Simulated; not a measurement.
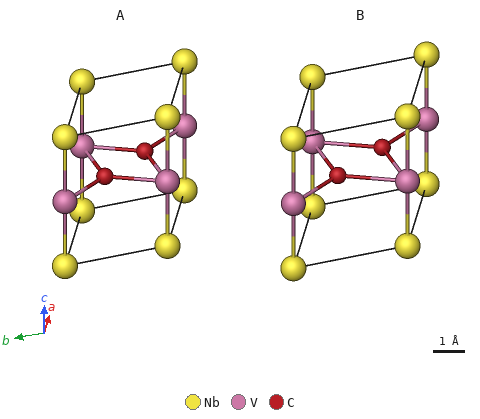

Two geometries of a crystal of NbVC$_{2}$ (a generated structure, set up in P6/mmm) (coarse preliminary run), drawn at one scale. One is the start of a relaxation, the other its converged end. A ball-and-stick model of the cell of the calculation, seen from a free direction.

Level of theory: DFT PBE, scalar-relativistic, plane waves, PAW. (plane-wave cutoff 420 eV; k-point mesh 6 × 6 × 4; occupations gaussian; smearing width 0.1 eV; collinear spin; cell and atoms relaxed; force threshold 0.04 eV/Å; at most 70 steps)

Which one is relaxed?

Structure A is the relaxed one. The atoms keep their places relative to the cell (all moves are under 0.005 Å). Cell: a = b 3.958 → 3.558 Å (−10.1 %), c 4.879 → 4.856 Å (−0.5 %). Volume −19.6 %. Among the contacts that change: C–V 2.285 → 2.054 Å, Nb–V 2.439 → 2.428 Å. The space group stays P6/mmm (No. 191). Over 4 accepted moves (5 points after the start) the energy falls by 1.334 eV per cell of the calculation. All forces vanish by symmetry, so only the cell relaxes. The pressure goes from −20.79 to −0.07 GPa. The SCF was repeated once at an unchanged geometry on a basis and grid sized afresh for the cell, which shifted the energy by 7.0 meV per cell of the calculation at most. The program noted that the starting moments weren't kept. The run may lie on a higher electronic state than the lowest, so the end point isn't shown to be the ground-state structure. The run took 94 s on 1 thread of Intel(R) Xeon(R) Platinum 8259CL CPU @ 2.50GHz (Skylake/Cascade Lake), with other jobs on the host, peak memory 0.5 GiB.
